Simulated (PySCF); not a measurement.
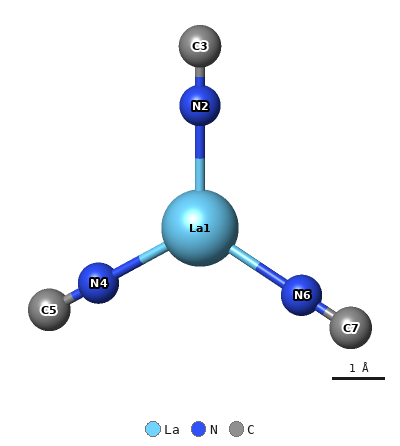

The input geometry (ball-and-stick view, seen at a tilt; atoms are numbered from 1 in the order of the input). Sticks mark near contacts. Bond lengths as drawn: C–N 1.18 Å and La–N 2.44 Å.

# Single-point calculation of C3LaN3

C3LaN3 (La(NC)3), computed with RKS PBE0, La lcecp-1-SVP with ECP46, N def2-SVP, C def2-SVP; non-relativistic Hamiltonian with a scalar-relativistic core potential; density fitting (PySCF 2.14.0).

The input:
```python
mol = gto.M(atom='''
La     0.00000     0.00000     0.00000
N      2.43660     0.00000     0.00000
C      3.61660     0.00000     0.00000
N     -1.21830     2.11020     0.00000
C     -1.80830     3.13210     0.00000
N     -1.21830    -2.11020     0.00000
C     -1.80830    -3.13210     0.00000''',
    basis={'La': 'lcecp-1-SVP', 'N': 'def2-SVP', 'C': 'def2-SVP'},
    ecp={'La': 'lcecp-1-SVP'},
    charge=0, spin=0)
mf = dft.RKS(mol, xc='PBE0')
mf.grids.atom_grid = (50, 194)  # f atoms: at least (60, 302), unpruned
mf = mf.density_fit()  # La AutoAux, N def2-universal-JKFIT, C def2-universal-JKFIT
mf.conv_tol = 1e-08; mf.max_cycle = 55
mf.kernel(dm0)
```

The script is an equivalent of the set-up of the self-consistent field. The run itself was carried out by a driver, which started from the orbitals of the step before it where there was one and computed the further properties.

Command:
```bash
OMP_NUM_THREADS=2 python <driver script>
```

Output:
```
init E= -313.620729118333
  HOMO = -0.246529615640917  LUMO = -0.113093848613625  gap/eV = 3.63097
cycle= 1 E= -309.568581707572  delta_E= 4.05  |g|= 0.408  |ddm|= 3.37
  HOMO = -0.350747075231154  LUMO = -0.132183421965583  gap/eV = 5.94742
cycle= 2 E= -309.488330982382  delta_E= 0.0803  |g|= 0.72  |ddm|= 0.891
  HOMO = -0.316387868917844  LUMO = -0.153868414886219  gap/eV = 4.42238
cycle= 3 E= -309.606496529544  delta_E= -0.118  |g|= 0.128  |ddm|= 0.583
  HOMO = -0.3084685855883  LUMO = -0.14246925818494  gap/eV = 4.51707
cycle= 4 E= -309.609924162097  delta_E= -0.00343  |g|= 0.0303  |ddm|= 0.105
  HOMO = -0.311472500108457  LUMO = -0.138095979599566  gap/eV = 4.71782
cycle= 5 E= -309.61020225887  delta_E= -0.000278  |g|= 0.00628  |ddm|= 0.0443
  HOMO = -0.311397344242344  LUMO = -0.139447565170563  gap/eV = 4.67899
cycle= 6 E= -309.610217024188  delta_E= -1.48e-05  |g|= 0.00029  |ddm|= 0.0109
  HOMO = -0.311359045964721  LUMO = -0.139495184150185  gap/eV = 4.67665
cycle= 7 E= -309.610217058799  delta_E= -3.46e-08  |g|= 4.71e-05  |ddm|= 0.000582
  HOMO = -0.311365282275504  LUMO = -0.139494909940129  gap/eV = 4.67683
cycle= 8 E= -309.610217059441  delta_E= -6.42e-10  |g|= 2.08e-05  |ddm|= 7.04e-05
  HOMO = -0.31136691425177  LUMO = -0.139493821266088  gap/eV = 4.67691
Extra cycle  E= -309.610217059103  delta_E= 3.38e-10  |g|= 4.45e-05  |ddm|= 4.46e-05
converged SCF energy = -309.610217059103
```

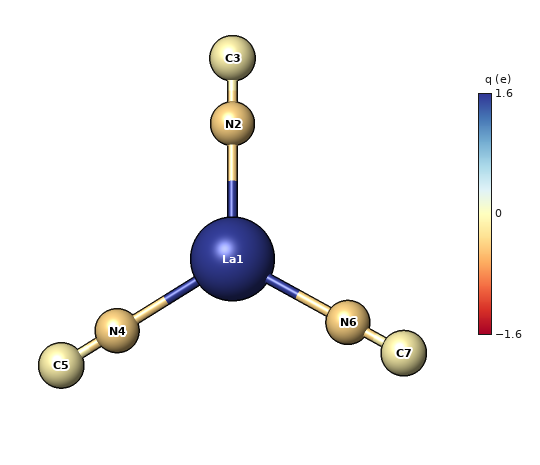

Mulliken charges, as the colour of each atom (ball-and-stick view, seen at a tilt; atoms are numbered from 1 in the order of the input). By element: La +1.56, N −0.40 and C −0.12 e.

Key numbers:

```tsv
quantity	value
outcome	converged
total energy	−309.610217 hartree
HOMO	−8.47 eV
LUMO	−3.80 eV
dipole moment	0.00 D
hardware	2 threads of Arm Neoverse V2, 24 GiB of memory available, shared host
wall time	3.1 s (CPU time 6.1 s)
peak memory	0.6 GiB
```
